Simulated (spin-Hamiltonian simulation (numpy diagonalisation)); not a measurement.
# A muon and two ³¹P nuclei

Without an applied field, a muon's spin precesses in the fields of nearby nuclear moments. The curve is computed for a muon at rest with two ³¹P nuclei on opposite sides at 1.48 and 1.72 Å, averaged over a powder.

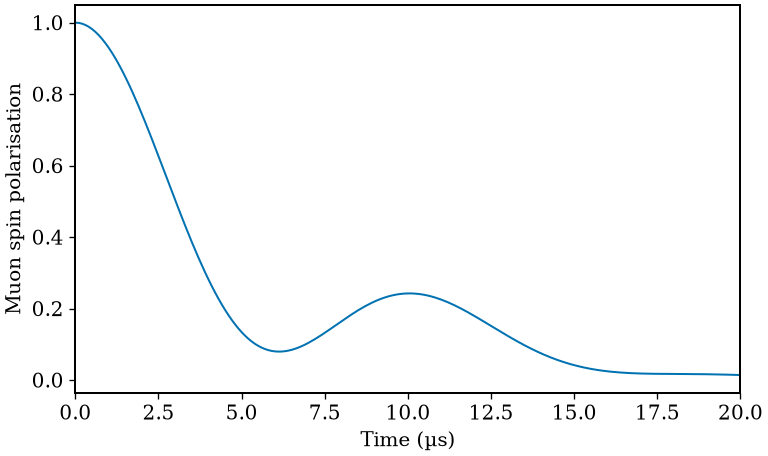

The polarisation first falls to 0.08 at 6.1 µs. The beat pattern contains several frequencies, the strongest near 0.09 and 0.07 MHz. They scale with the dipolar frequency (μ₀/4π) h γ_μ γ_n / r³, 0.048 MHz for the nearest ³¹P nucleus, and so with 1/r³: the signal measures the distance to them. The whole curve is multiplied by a slow Gaussian damping (0.13 µs⁻¹) that stands for all other nuclei, so it tends to zero at long times.
